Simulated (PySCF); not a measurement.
## Geometry relaxation, with input and output: CH5N

System: CH5N.
Method: RKS PBE0-D4/def2-TZVP, density fitting (PySCF 2.14.0).

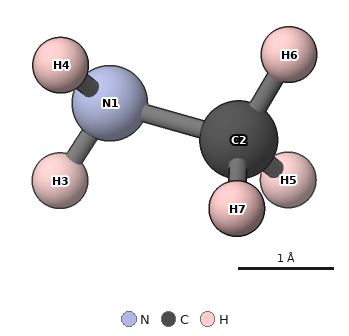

Figure 1. The input geometry (ball-and-stick view, seen at a tilt; atoms are numbered from 1 in the order of the input). Bond lengths as drawn: C–H 1.09 Å, C–N 1.47 Å and H–N 1.02 Å.

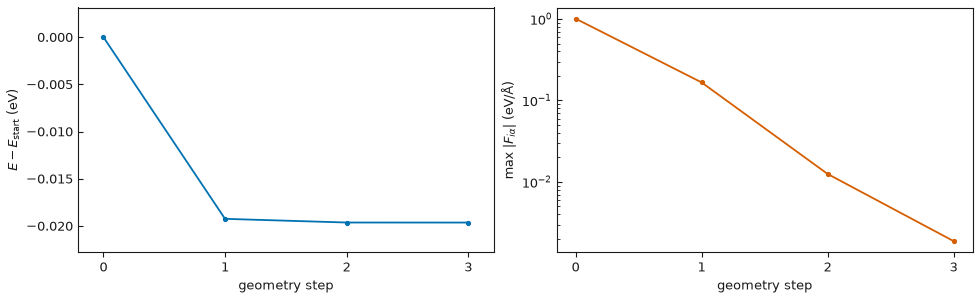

Figure 2. Progress of the relaxation, step by step (the first geometry is step 0 here and step 1 in the log).

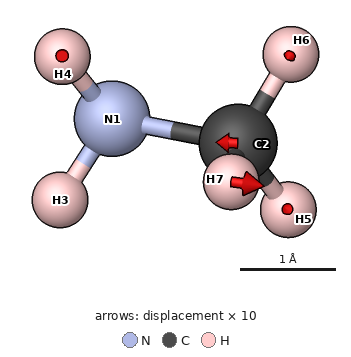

Figure 3. The starting structure with the displacements as red arrows, magnified 10 times (ball-and-stick view, seen at a tilt). The two geometries are laid on each other by the best rigid fit. After 3 geometry steps the energy has fallen by 0.020 eV. Largest force component: 1 eV/Å at the start, 0.0019 eV/Å at the end. H7 moves most after the best rigid fit: 0.037 Å. Largest moves by element: H 0.037 Å, C 0.024 Å, N 0.004 Å. Distances before and after: N1–C2 1.473 → 1.453 Å, C2–H7 1.091 → 1.100 Å, C2–H5 1.088 → 1.092 Å, N1–H3 1.016 → 1.012 Å. Among the angles that change: N1–C2–H7 111.8° → 115.4°, H5–C2–H7 109.9° → 107.7°. (Atoms are counted from 1 in the order of the input.)

These pictures come from the run below.

### Input file
```python
import json, numpy as np
from pyscf import gto, scf, dft, mp, cc
EV, BOHR = 27.211386245988, 0.529177210903
mol = gto.M(atom="""
N 0.183636 -0.479028 0.676253
C 0.705536 -0.464377 -0.700646
H -0.233235 -1.380047 0.892350
H 0.935343 -0.340607 1.345788
H -0.126576 -0.614202 -1.385457
H 1.135401 0.515891 -0.894429
H 1.459245 -1.238203 -0.856510
""", basis="def2-tzvp", charge=0, spin=0, max_memory=8670, verbose=0)
def mean_field(mol, dm=None):
    mf = dft.RKS(mol, xc="pbe0").density_fit()
    mf.conv_tol = 1e-9; mf.grids.level = 4
    mf.kernel(dm0=dm)
    if not mf.converged: mf = mf.newton().run(mf.mo_coeff, mf.mo_occ)
    assert mf.converged
    return mf
def d4(mol):
    from pyscf.dispersion.dftd4 import DFTD4Dispersion
    real = gto.M(atom=[(mol.atom_pure_symbol(i), mol.atom_coord(i)) for i in range(7)], unit='B', charge=mol.charge, spin=None, basis='def2-svp', verbose=0)
    r = DFTD4Dispersion(real, xc="pbe0", atm=True).get_dispersion(grad=True); return r["energy"], r["gradient"]
def energy_and_gradient(mol, dm=None):
    mf = mean_field(mol, dm); e, g = d4(mol)
    return mf, (mf.e_tot + e) * EV, (mf.nuc_grad_method().kernel()[:7] + g) * EV / BOHR
out = {}
# rational-function steps on a BFGS-updated Hessian; the first Hessian (eV/A^2) comes from GFN2-xTB
H = np.load("h0.npy"); x = mol.atom_coords(unit="A").ravel(); dm = old = None; trust = 0.2; steps = []
for it in range(90):
    mol.set_geom_(x.reshape(-1, 3), unit="A"); mf, e, g = energy_and_gradient(mol, dm); g = g.ravel(); dm = mf.make_rdm1()
    print(f"relax step {it + 1}: E = {e:.6f} eV, largest force component {abs(g).max():.4f} eV/A", flush=True); steps.append([e, x.reshape(-1, 3).tolist(), (-g).reshape(-1, 3).tolist()])
    if abs(g).max() < 0.008: out['converged'] = True; break
    if old is not None:
        s, z = x - old[0], g - old[1]
        if s @ z > 1e-8: H = H + np.outer(z, z) / (s @ z) - np.outer(H @ s, H @ s) / (s @ H @ s)
        trust = max(0.03, trust / 2) if e > old[2] + 1e-4 else min(0.35, trust * 1.3)
    w, V = np.linalg.eigh(H); w = np.maximum(abs(w), 0.08); f = V.T @ g; M = np.diag(np.append(w, 0.0)); M[-1, :-1] = M[:-1, -1] = f
    dx = V @ (-f / (w - np.linalg.eigvalsh(M)[0])); big = np.linalg.norm(dx.reshape(-1, 3), axis=1).max(); dx *= min(1, trust / big)
    old = (x, g, e); x = x + dx
out.update(energy=e, forces=steps[-1][2], positions=steps[-1][1], steps=steps)
out['s2'] = mf.spin_square()[0]; out['nelec'] = mol.nelec
print(f"Total energy {out['energy']:.6f} eV, <S^2> {out['s2']:.4f}")
json.dump(out, open("out.json", "w"), default=float)
```

Launched with:
```bash
OMP_NUM_THREADS=4 python run.py
```

### Log
```
relax step 1: E = -2606.260723 eV, largest force component 1.0108 eV/A
relax step 2: E = -2606.279969 eV, largest force component 0.1666 eV/A
relax step 3: E = -2606.280359 eV, largest force component 0.0125 eV/A
relax step 4: E = -2606.280363 eV, largest force component 0.0019 eV/A
Total energy -2606.280363 eV, <S^2> 0.0000
```

### Trajectory as extended XYZ (Å, eV, eV/Å), 4 frames, from step=1 to step=4
```
7
Properties=species:S:1:pos:R:3:forces:R:3 step=1 energy=-2606.26072
N     0.1836   -0.4790    0.6763    0.0293   0.0360  -0.1502
C     0.7055   -0.4644   -0.7006   -0.2750  -0.1407   1.0108
H    -0.2332   -1.3800    0.8923    0.0930   0.1471  -0.0842
H     0.9353   -0.3406    1.3458   -0.1085  -0.0274  -0.1613
H    -0.1266   -0.6142   -1.3855    0.0032  -0.0302  -0.1429
H     1.1354    0.5159   -0.8944    0.0890   0.0505  -0.1151
H     1.4592   -1.2382   -0.8565    0.1690  -0.0353  -0.3571
7
Properties=species:S:1:pos:R:3:forces:R:3 step=2 energy=-2606.27997
N     0.1809   -0.4778    0.6788   -0.0076  -0.0149   0.0547
C     0.7019   -0.4717   -0.6745    0.0641   0.0000  -0.1666
H    -0.2371   -1.3735    0.8950   -0.0032   0.0001   0.0097
H     0.9263   -0.3342    1.3478   -0.0037  -0.0004   0.0087
H    -0.1195   -0.6177   -1.3819    0.0275   0.0130   0.0353
H     1.1386    0.5071   -0.8928   -0.0269  -0.0354   0.0154
H     1.4681   -1.2329   -0.8953   -0.0502   0.0376   0.0428
7
Properties=species:S:1:pos:R:3:forces:R:3 step=3 energy=-2606.28036
N     0.1785   -0.4748    0.6771    0.0033   0.0007  -0.0093
C     0.7047   -0.4736   -0.6776   -0.0125   0.0094   0.0099
H    -0.2408   -1.3694    0.8955   -0.0010  -0.0016   0.0005
H     0.9219   -0.3299    1.3481    0.0009   0.0005   0.0010
H    -0.1152   -0.6205   -1.3843    0.0026   0.0005   0.0009
H     1.1415    0.5037   -0.8953   -0.0007  -0.0026  -0.0004
H     1.4684   -1.2363   -0.8869    0.0073  -0.0070  -0.0027
7
Properties=species:S:1:pos:R:3:forces:R:3 step=4 energy=-2606.28036
N     0.1790   -0.4756    0.6772    0.0001  -0.0002   0.0003
C     0.7042   -0.4732   -0.6776    0.0011  -0.0019   0.0009
H    -0.2400   -1.3705    0.8954    0.0000   0.0002  -0.0002
H     0.9226   -0.3306    1.3480   -0.0001   0.0001  -0.0002
H    -0.1159   -0.6198   -1.3840   -0.0004   0.0001  -0.0006
H     1.1407    0.5043   -0.8949    0.0002   0.0007  -0.0003
H     1.4683   -1.2357   -0.8882   -0.0008   0.0009   0.0000
```

### Summary

- outcome: converged
- total energy: −2606.2804 eV
- largest force (length of the vector) at the end: 0.002 eV/Å
- hardware: 4 threads of Intel Xeon @ 2.50GHz, 180 GiB of memory available, shared host
- wall time: 38 s (CPU time 1.9 min)
- peak memory: 0.89 GiB
